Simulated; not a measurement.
# O: geometry relaxation (part 1 of 2)

- system: O (Fm-3m, 1 atom in the cell)
- method: DFT, PBE, PAW with the program's earlier generated frozen-core files (soft_1), scalar-relativistic, PAW set soft_1, no spin polarisation

The structure was built on a prototype by a generator; it need not be a known phase. It belongs to a series of runs on one base structure; here: cell and atoms relaxed from a first guess. Figures and captions count atoms from 1; the log counts them from 0 in places.

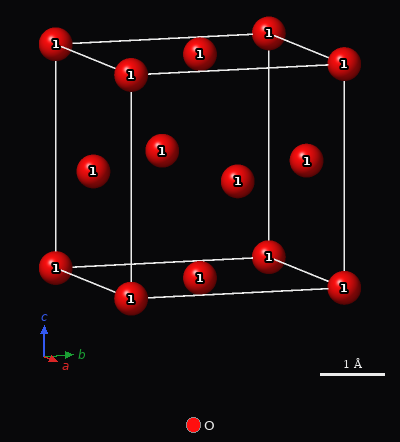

**Figure 1.** The structure as given in the input (ball-and-stick view of the cell 4 times as large as that of the calculation, set on its symmetry axes, seen slightly off an axis; atoms are numbered from 1 in the order of the input). An atom can appear more than once, as a periodic image.

Summary:

```json
{"quantity": "outcome", "value": "converged"}
{"quantity": "space group (tolerance 0.01 Å)", "value": "Fm-3m (225)"}
{"quantity": "electrons treated", "value": "6"}
{"quantity": "free energy", "value": "−562.2392 eV"}
{"quantity": "Fermi energy", "value": "4.786 eV"}
{"quantity": "pressure", "value": "0.00 GPa"}
{"quantity": "final volume", "value": "7.98 Å³"}
{"quantity": "largest force (length of the vector) at the end", "value": "under 0.001 eV/Å"}
{"quantity": "final cell", "value": "a = 2.243 Å, b = 2.243 Å, c = 2.243 Å, α = 60.00°, β = 60.00°, γ = 60.00°"}
{"quantity": "hardware", "value": "1 thread of Arm Neoverse V2, 24 GiB of memory available, shared host"}
{"quantity": "wall time", "value": "7 s"}
{"quantity": "peak memory", "value": "0.26 GiB"}
```

Input file:
```yaml
crystal:
  lattice:
    - [0.0, 1.7717639764, 1.7717639764]
    - [1.7717639764, 0.0, 1.7717639764]
    - [1.7717639764, 1.7717639764, 0.0]
  atoms:
    - { symbol: O, position: [0.0, 0.0, 0.0] }
kpoints:
  mp_grid: { grid: [16, 16, 16] }
scf:
  occupations: { method: fermi_dirac, width: 0.03 }
hamiltonian:
  xc: pbe
  pseudopotentials: { kind: paw, paw: { folder: soft_1 } }
output:
  forces: true
  stress: true
  write_density: true
  write_potential: true
  elf: true
  volumetric_format: npy
relax:
  f_tol: 0.005
  max_steps: 80
  cell: {}
```

Launch command:
```bash
dft run input.yaml --threads 1 --pin off --max-ram 2048MiB --backend cpu --events-out ev --progress --plain --runs-dir out
```

Log:
```
Engine: dft, aarch64-unknown-linux-gnu
Pseudopotentials: kind: paw
Pseudopotential: O, paw, valence charge 6, recommended cutoff 420 eV (normal), [file]
Functional definition: PBE
  parameter kappa = 0.804
  parameter beta = 0.06672455060314922
  exchange = pbe_x(kappa = kappa, mu = beta*pi^2/3)
  correlation = pbe_c(beta = beta)
Crystal: 1 atoms, lattice volume = 11.124 Å³
Basis set: ecut = 420 eV, 229 PW (Γ), exchange–correlation on 36×36×36 points (8 copies of the dense FFT grid, shifted against one another)
Bands: 7, of which v1, the nominal top of the filled ones, is band 3 counted from 1 (2 counted from 0)
Symmetry: 48 space group operations
Space group: Fm-3m (ITA 225), of the structure as read, at distance tolerance 2.2e-5 Å
k-points: 145 of 4096
Non-local potential: O, projectors of the file, l = 0: 2, l = 1: 2, l = 2: 1
PAW form: soft (Blöchl's): semilocal exchange-correlation on the pseudo side does not see the compensation charge
PAW one-centre angular grid: O, 110 points (default); XC on 64 Gauss nodes
Initial density: superposition of atomic densities (chi_scale 0.1, normalization cell)
Initial wavefunctions: pseudopotential atomic-orbital guess
Functional: x = pbe(κ = 0.804, μ = 0.2195149727645171), c = pbe(β = 0.06672455060314922)
SCF iter   1: F=—  HF=-561.968545 eV  |F-HF|=—  |Δ(HF+E_count)|=         —  Δρ=2.05e-2  dr2=3.12e-2  ethr=3.10e-3  ⟨swp⟩=5.4  Hψ=6980  notcnv=0
preconditioner: auto → none  [metal: Δε(μ)=0.006 eV  Ē_g=22.734 eV  σ=0.030 eV  W_gap=0.05  n_scr=0 (ndim 8)  ℏωp=27.3 eV  f_vac=0.000  D(μ)=2.00/eV (n_scr^D=26)]
SCF iter   2: F=—  HF=-561.955367 eV  |F-HF|=—  |Δ(HF+E_count)|=   1.32e-2  Δρ=2.56e-3  dr2=3.96e-4  ethr=5.20e-4  ⟨swp⟩=2.6  Hψ=2892  notcnv=0  defer=14
SCF iter   3: F=—  HF=-561.955523 eV  |F-HF|=—  |Δ(HF+E_count)|=   1.56e-4  Δρ=1.37e-3  dr2=5.51e-5  ethr=6.60e-6  ⟨swp⟩=2.9  Hψ=1613  notcnv=0  defer=14
SCF iter   4: F=—  HF=-561.955591 eV  |F-HF|=—  |Δ(HF+E_count)|=   6.83e-5  Δρ=8.15e-5  dr2=5.61e-7  ethr=9.18e-7  ⟨swp⟩=2.7  Hψ=1487  notcnv=0  defer=14
SCF iter   5: F=-561.955591 eV  HF=-561.955591 eV  |F-HF|=1.39e-9  |Δ(HF+E_count)|=   2.49e-8  Δρ=3.53e-6  dr2=5.64e-10  ethr=1.67e-9  ⟨swp⟩=6.9  Hψ=4070  notcnv=0
SCF 1 converged in 5 iterations: F = -561.955591 eV  dr2 = 5.64e-10
  greatest PAW one-centre occupation: 0.898 electrons in one spin orbital (limit 2), on the O atom at site 0 (counted from 0), in its partial waves of l = 0
relax step   1: F+E_penalty+E_count = -561.95559145 eV  Δ(F+E_penalty+E_count) = +0.000e0 eV  max|allowed force component| = 0.000e0 eV/Å  Δτ_max = 0.0000 Å  P = -20.756 GPa  Ω = 11.124 Å³  (5 SCF iters, dr2 threshold 1.00e-7 eV, accepted)
Crystal: 1 atoms, lattice volume = 9.575 Å³
Basis set: ecut = 420 eV, 169 PW (Γ), exchange–correlation on 36×36×36 points (8 copies of the dense FFT grid, shifted against one another)
Initial density: handed on by an earlier stage of this run
Initial wavefunctions: those handed on with the density
iter 1 solved again at ethr=1.11e-5 eV; its pass at ethr=3.10e-3 eV (dr2=6.64e-4 eV) is discarded
SCF iter   1: F=—  HF=-562.143927 eV  |F-HF|=—  |Δ(HF+E_count)|=         —  Δρ=3.53e-3  dr2=7.09e-4  ethr=1.11e-5  ⟨swp⟩=1.0  Hψ=10341  notcnv=0
preconditioner: auto → none  [metal: Δε(μ)=0.015 eV  Ē_g=24.313 eV  σ=0.030 eV  W_gap=0.12  n_scr=0 (ndim 8)  ℏωp=29.4 eV  f_vac=0.000  D(μ)=1.50/eV (n_scr^D=26)]
SCF iter   2: F=—  HF=-562.143759 eV  |F-HF|=—  |Δ(HF+E_count)|=   1.68e-4  Δρ=5.59e-4  dr2=1.69e-5  ethr=1.11e-5  ⟨swp⟩=2.8  Hψ=1745  notcnv=0
SCF iter   3: F=—  HF=-562.143778 eV  |F-HF|=—  |Δ(HF+E_count)|=   1.95e-5  Δρ=2.11e-4  dr2=1.83e-6  ethr=2.82e-7  ⟨swp⟩=2.0  Hψ=1431  notcnv=0
SCF iter   4: F=-562.143784 eV  HF=-562.143784 eV  |F-HF|=5.92e-9  |Δ(HF+E_count)|=   5.12e-6  Δρ=6.34e-6  dr2=1.64e-9  ethr=1.67e-9  ⟨swp⟩=4.4  Hψ=4319  notcnv=0
SCF 2 converged in 4 iterations: F = -562.143784 eV  dr2 = 1.64e-9
  greatest PAW one-centre occupation: 0.901 electrons in one spin orbital (limit 2), on the O atom at site 0 (counted from 0), in its partial waves of l = 0
relax step   2: F+E_penalty+E_count = -562.14378360 eV  Δ(F+E_penalty+E_count) = -1.882e-1 eV  max|allowed force component| = 0.000e0 eV/Å  Δτ_max = 0.0000 Å  P = -15.983 GPa  Ω = 9.575 Å³  energy of the carried Pulay correction = +5.830e-3 eV  (4 SCF iters, dr2 threshold 1.00e-7 eV, accepted)
Crystal: 1 atoms, lattice volume = 8.177 Å³
iter 1 solved again at ethr=4.51e-5 eV; its pass at ethr=3.10e-3 eV (dr2=2.71e-3 eV) is discarded
SCF iter   1: F=—  HF=-562.241179 eV  |F-HF|=—  |Δ(HF+E_count)|=         —  Δρ=7.43e-3  dr2=2.80e-3  ethr=4.51e-5  ⟨swp⟩=1.0  Hψ=10465  notcnv=0
preconditioner: auto → none  [metal: Δε(μ)=0.005 eV  Ē_g=26.085 eV  σ=0.030 eV  W_gap=0.04  n_scr=0 (ndim 8)  ℏωp=31.8 eV  f_vac=0.000  D(μ)=1.04/eV (n_scr^D=14)]
SCF iter   2: F=—  HF=-562.240321 eV  |F-HF|=—  |Δ(HF+E_count)|=   8.58e-4  Δρ=1.22e-3  dr2=8.75e-5  ethr=4.51e-5  ⟨swp⟩=2.9  Hψ=1921  notcnv=0
SCF iter   3: F=—  HF=-562.240346 eV  |F-HF|=—  |Δ(HF+E_count)|=   2.49e-5  Δρ=4.08e-4  dr2=6.03e-6  ethr=1.46e-6  ⟨swp⟩=2.0  Hψ=1418  notcnv=0
SCF iter   4: F=-562.240354 eV  HF=-562.240354 eV  |F-HF|=1.25e-8  |Δ(HF+E_count)|=   8.06e-6  Δρ=1.32e-5  dr2=4.51e-9  ethr=1.67e-9  ⟨swp⟩=4.3  Hψ=4314  notcnv=0
SCF 3 converged in 4 iterations: F = -562.240354 eV  dr2 = 4.51e-9
  greatest PAW one-centre occupation: 0.904 electrons in one spin orbital (limit 2), on the O atom at site 0 (counted from 0), in its partial waves of l = 0
relax step   3: F+E_penalty+E_count = -562.24035443 eV  Δ(F+E_penalty+E_count) = -9.657e-2 eV  max|allowed force component| = 0.000e0 eV/Å  Δτ_max = 0.0000 Å  P = -2.435 GPa  Ω = 8.177 Å³  energy of the carried Pulay correction = +1.190e-2 eV  (4 SCF iters, dr2 threshold 1.00e-7 eV, accepted)
Crystal: 1 atoms, lattice volume = 7.968 Å³
iter 1 solved again at ethr=2.28e-6 eV; its pass at ethr=3.10e-3 eV (dr2=1.37e-4 eV) is discarded
SCF iter   1: F=—  HF=-562.242339 eV  |F-HF|=—  |Δ(HF+E_count)|=         —  Δρ=1.71e-3  dr2=1.45e-4  ethr=2.28e-6  ⟨swp⟩=1.8  Hψ=10032  notcnv=0
preconditioner: auto → none  [metal: Δε(μ)=0.003 eV  Ē_g=26.382 eV  σ=0.030 eV  W_gap=0.02  n_scr=0 (ndim 8)  ℏωp=32.2 eV  f_vac=0.000  D(μ)=1.01/eV (n_scr^D=14)]
SCF iter   2: F=—  HF=-562.242295 eV  |F-HF|=—  |Δ(HF+E_count)|=   4.48e-5  Δρ=2.95e-4  dr2=4.81e-6  ethr=2.28e-6  ⟨swp⟩=2.1  Hψ=1365  notcnv=0
SCF iter   3: F=—  HF=-562.242296 eV  |F-HF|=—  |Δ(HF+E_count)|=   1.42e-6  Δρ=1.02e-4  dr2=3.32e-7  ethr=8.02e-8  ⟨swp⟩=2.0  Hψ=1420  notcnv=0
SCF iter   4: F=-562.242296 eV  HF=-562.242296 eV  |F-HF|=5.83e-10  |Δ(HF+E_count)|=   4.25e-7  Δρ=2.91e-6  dr2=1.99e-10  ethr=1.67e-9  ⟨swp⟩=6.9  Hψ=3899  notcnv=0
SCF 4 converged in 4 iterations: F = -562.242296 eV  dr2 = 1.99e-10
  greatest PAW one-centre occupation: 0.905 electrons in one spin orbital (limit 2), on the O atom at site 0 (counted from 0), in its partial waves of l = 0
relax step   4: F+E_penalty+E_count = -562.24229641 eV  Δ(F+E_penalty+E_count) = -1.942e-3 eV  max|allowed force component| = 0.000e0 eV/Å  Δτ_max = 0.0000 Å  P = +1.049 GPa  Ω = 7.968 Å³  energy of the carried Pulay correction = +1.288e-2 eV  (4 SCF iters, dr2 threshold 1.00e-7 eV, accepted)
Crystal: 1 atoms, lattice volume = 8.027 Å³
iter 1 solved again at ethr=2.15e-7 eV; its pass at ethr=3.10e-3 eV (dr2=1.29e-5 eV) is discarded
SCF iter   1: F=—  HF=-562.242217 eV  |F-HF|=—  |Δ(HF+E_count)|=         —  Δρ=5.02e-4  dr2=1.26e-5  ethr=2.15e-7  ⟨swp⟩=2.0  Hψ=9573  notcnv=0
preconditioner: auto → none  [metal: Δε(μ)=0.004 eV  Ē_g=26.288 eV  σ=0.030 eV  W_gap=0.03  n_scr=0 (ndim 8)  ℏωp=32.1 eV  f_vac=0.000  D(μ)=1.02/eV (n_scr^D=14)]
SCF iter   2: F=—  HF=-562.242213 eV  |F-HF|=—  |Δ(HF+E_count)|=   3.76e-6  Δρ=8.59e-5  dr2=4.09e-7  ethr=2.10e-7  ⟨swp⟩=2.0  Hψ=1358  notcnv=0
SCF iter   3: F=-562.242213 eV  HF=-562.242213 eV  |F-HF|=3.01e-8  |Δ(HF+E_count)|=   9.45e-8  Δρ=2.96e-5  dr2=2.80e-8  ethr=1.67e-9  ⟨swp⟩=6.8  Hψ=3807  notcnv=0
SCF 5 converged in 3 iterations: F = -562.242213 eV  dr2 = 2.80e-8
relax step   5: F+E_penalty+E_count = -562.24221295 eV  Δ(F+E_penalty+E_count) = +8.346e-5 eV  max|allowed force component| = 0.000e0 eV/Å  Δτ_max = 0.0000 Å  P = +0.021 GPa  Ω = 8.027 Å³  energy of the carried Pulay correction = +1.261e-2 eV  (3 SCF iters, dr2 threshold 1.00e-7 eV, accepted)
Basis set: ecut = 420 eV, 169 PW (Γ), exchange–correlation on 32×32×32 points (8 copies of the dense FFT grid, shifted against one another)
Initial wavefunctions: pseudopotential atomic-orbital guess (no wavefunctions were taken with the density)
iter 1 solved again at ethr=9.36e-7 eV; its pass at ethr=3.10e-3 eV (dr2=5.62e-5 eV) is discarded
SCF iter   1: F=—  HF=-562.239153 eV  |F-HF|=—  |Δ(HF+E_count)|=         —  Δρ=8.53e-4  dr2=7.60e-6  ethr=9.36e-7  ⟨swp⟩=2.2  Hψ=9677  notcnv=0
preconditioner: auto → none  [metal: Δε(μ)=0.004 eV  Ē_g=26.290 eV  σ=0.030 eV  W_gap=0.03  n_scr=0 (ndim 8)  ℏωp=32.1 eV  f_vac=0.000  D(μ)=1.02/eV (n_scr^D=14)]
SCF iter   2: F=—  HF=-562.239163 eV  |F-HF|=—  |Δ(HF+E_count)|=   9.48e-6  Δρ=3.84e-4  dr2=1.34e-6  ethr=1.27e-7  ⟨swp⟩=2.3  Hψ=1435  notcnv=0
SCF iter   3: F=—  HF=-562.239167 eV  |F-HF|=—  |Δ(HF+E_count)|=   4.35e-6  Δρ=6.94e-5  dr2=4.17e-8  ethr=2.23e-8  ⟨swp⟩=2.4  Hψ=1493  notcnv=0
SCF iter   4: F=—  HF=-562.239167 eV  |F-HF|=—  |Δ(HF+E_count)|=   2.92e-7  Δρ=4.50e-6  dr2=3.83e-10  ethr=6.95e-10  ⟨swp⟩=2.0  Hψ=1435  notcnv=0
SCF iter   5: F=-562.239167 eV  HF=-562.239167 eV  |F-HF|=1.14e-13  |Δ(HF+E_count)|=   1.39e-9  Δρ=2.92e-8  dr2=1.46e-14  ethr=1.00e-12  ⟨swp⟩=2.9  Hψ=3613  notcnv=0
SCF 6 converged in 5 iterations: F = -562.239167 eV  dr2 = 1.46e-14
relax step   6: F+E_penalty+E_count = -562.23916743 eV  Δ(F+E_penalty+E_count) = +3.046e-3 eV  max|allowed force component| = 0.000e0 eV/Å  Δτ_max = 0.0000 Å  P = -0.728 GPa  Ω = 8.027 Å³  stress off target by 7.28e-1 GPa  SCF on the basis re-selected at this cell (its energy is not comparable with the rows above)  (5 SCF iters)
basis re-selected at this cell: Δ(F+E_penalty+E_count) = +3.046e-3 eV, ΔP = -0.749 GPa vs the last step (what re-selecting the basis moved, of the pressure what is left beyond the Pulay correction that the steps carried, after the strain that the cell walked since its last selection, with what the two solves' SCF thresholds leave and, on support functions, any second-order correction that the steps lacked; it is no measure of the basis error at this ecutwfc). The dense FFT grid was sized anew with the basis: this SCF ran on 16×16×16 points, the steps before it on 18×18×18, so part of this shift can come from that change (see relax.cell in the input reference). This SCF's stress stands 7.28e-1 GPa from its target on what of the cell is left free (relax.cell.stress_tol is 5.00e-2 GPa) and its largest allowed force component is 0.00e0 eV/Å (relax.f_tol is 5.00e-3 eV/Å): not within both, so this SCF does not close the relaxation
Crystal: 1 atoms, lattice volume = 7.985 Å³
iter 1 solved again at ethr=1.09e-7 eV; its pass at ethr=3.10e-3 eV (dr2=6.56e-6 eV) is discarded
SCF iter   1: F=—  HF=-562.239500 eV  |F-HF|=—  |Δ(HF+E_count)|=         —  Δρ=3.77e-4  dr2=6.64e-6  ethr=1.09e-7  ⟨swp⟩=2.0  Hψ=9507  notcnv=0
preconditioner: auto → none  [metal: Δε(μ)=0.003 eV  Ē_g=26.354 eV  σ=0.030 eV  W_gap=0.03  n_scr=0 (ndim 8)  ℏωp=32.2 eV  f_vac=0.000  D(μ)=1.01/eV (n_scr^D=14)]
SCF iter   2: F=—  HF=-562.239496 eV  |F-HF|=—  |Δ(HF+E_count)|=   4.17e-6  Δρ=5.94e-5  dr2=1.86e-7  ethr=1.09e-7  ⟨swp⟩=2.1  Hψ=1363  notcnv=0
SCF iter   3: F=-562.239496 eV  HF=-562.239496 eV  |F-HF|=2.44e-8  |Δ(HF+E_count)|=   8.79e-8  Δρ=2.01e-5  dr2=1.23e-8  ethr=1.67e-9  ⟨swp⟩=6.1  Hψ=3529  notcnv=0
SCF 7 converged in 3 iterations: F = -562.239496 eV  dr2 = 1.23e-8
relax step   7: F+E_penalty+E_count = -562.23949611 eV  Δ(F+E_penalty+E_count) = -3.287e-4 eV  max|allowed force component| = 0.000e0 eV/Å  Δτ_max = 0.0000 Å  P = +0.050 GPa  Ω = 7.985 Å³  energy of the carried Pulay correction = +2.401e-4 eV  (3 SCF iters, dr2 threshold 1.00e-7 eV, accepted)
Crystal: 1 atoms, lattice volume = 7.988 Å³
iter 1 solved again at ethr=4.15e-10 eV; its pass at ethr=3.10e-3 eV (dr2=2.49e-8 eV) is discarded
SCF iter   1: F=—  HF=-562.239483 eV  |F-HF|=—  |Δ(HF+E_count)|=         —  Δρ=3.10e-5  dr2=2.51e-8  ethr=4.15e-10  ⟨swp⟩=2.5  Hψ=9090  notcnv=0
preconditioner: auto → none  [metal: Δε(μ)=0.003 eV  Ē_g=26.349 eV  σ=0.030 eV  W_gap=0.03  n_scr=0 (ndim 8)  ℏωp=32.2 eV  f_vac=0.000  D(μ)=1.01/eV (n_scr^D=14)]
SCF iter   2: F=-562.239481 eV  HF=-562.239481 eV  |F-HF|=3.36e-9  |Δ(HF+E_count)|=   2.07e-6  Δρ=8.67e-6  dr2=1.77e-9  ethr=1.06e-10  ⟨swp⟩=4.0  Hψ=3868  notcnv=0
SCF 8 converged in 2 iterations: F = -562.239481 eV  dr2 = 1.77e-9
relax step   8: F+E_penalty+E_count = -562.23948110 eV  Δ(F+E_penalty+E_count) = +1.501e-5 eV  max|allowed force component| = 0.000e0 eV/Å  Δτ_max = 0.0000 Å  P = -0.001 GPa  Ω = 7.988 Å³  energy of the carried Pulay correction = +2.246e-4 eV  (2 SCF iters, dr2 threshold 6.34e-9 eV, accepted)
Basis set: ecut = 420 eV, 169 PW (Γ), exchange–correlation on 30×30×30 points (8 copies of the dense FFT grid, shifted against one another)
iter 1 solved again at ethr=1.16e-6 eV; its pass at ethr=3.10e-3 eV (dr2=6.95e-5 eV) is discarded
```
